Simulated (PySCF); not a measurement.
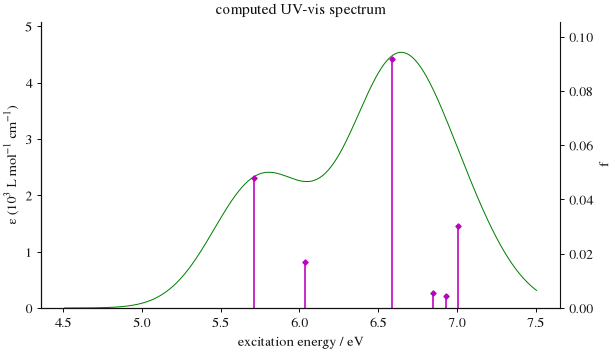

Vertical TDDFT excitations, PBE0/def2-SVPD in PySCF 2.14.0, at a GFN2-xTB geometry (no frequency check), gas phase. The lowest 6 singlet states are shown; each is broadened by a Gaussian of 1/e half-width 0.40 eV. Sticks give oscillator strengths (right axis).

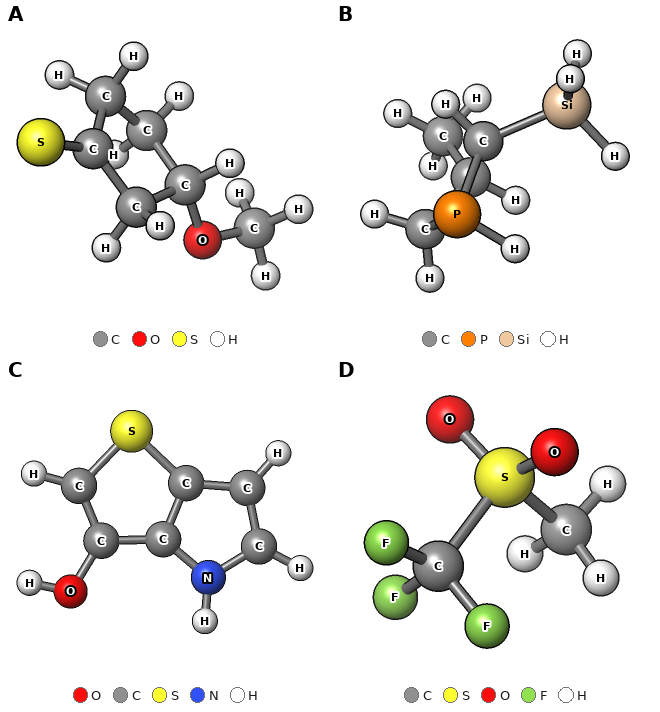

Question: Whose absorption spectrum is this? The candidates are drawn in the second picture.

Answer: Structure B, C₄H₁₁PSi, SMILES C[C@@H]1CP[C@H]1[SiH3]. Its lowest singlet lies at 5.71 eV (f = 0.048) and the brightest of those computed is S3 at 6.59 eV (188 nm), f = 0.092, mainly HOMO → LUMO+3 (56 %).

Known limits of this run: states above the negative HOMO energy depend on the basis; the tight-binding geometry is rougher than a DFT one and adds to the error; core orbitals are frozen in the response.

Time and hardware: 4 timed runs behind this (TDDFT PBE0/def2-SVPD; inputs of 11 to 18 atoms) needed 29 to 46 s of wall time each, on one thread of various AMD EPYC, Arm Neoverse and Intel Xeon processors. The hosts were shared, so the times are rough.
